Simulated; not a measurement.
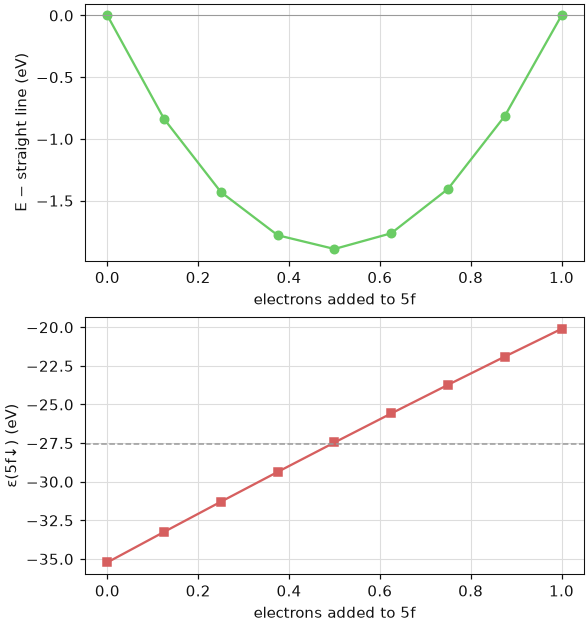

The calculation used the in-house radial solver at this level: scalar-relativistic Kohn-Sham, SCAN, spin-polarised, spherical densities, finite nucleus. The occupation of the 5f shell is varied from Md³⁺ ([Rn] 5f12 (high spin)) to Md²⁺ ([Rn] 5f13 (high spin)), with spherical fractional occupations. The plot shows the total energy less the straight line between the end points, and the eigenvalue of 5f↓ (the dashed line is minus the energy to take the whole electron out).

Question: What does the shape say about the method?

Answer: The curve is convex (below the straight line), with the largest deviation among the points computed, −1.89 eV, at 0.5. The end points differ by 27.6 eV, the energy to take the electron out. The eigenvalue, which is the slope of the energy (Janak's theorem), moves from −35.2 eV at 0 to −20.1 eV at 1; for a straight line it would stay constant, and a parabola would sag by an eighth of this change, scaled to a whole electron, 1.89 eV. Convexity is the mark of the delocalisation error, which puts fractional charges too low; for p, d and f shells the spherical spreading of the fraction adds to it.

Timing: 9 timed runs behind this took 0.34 s of wall time each, on one thread (processor not recorded).
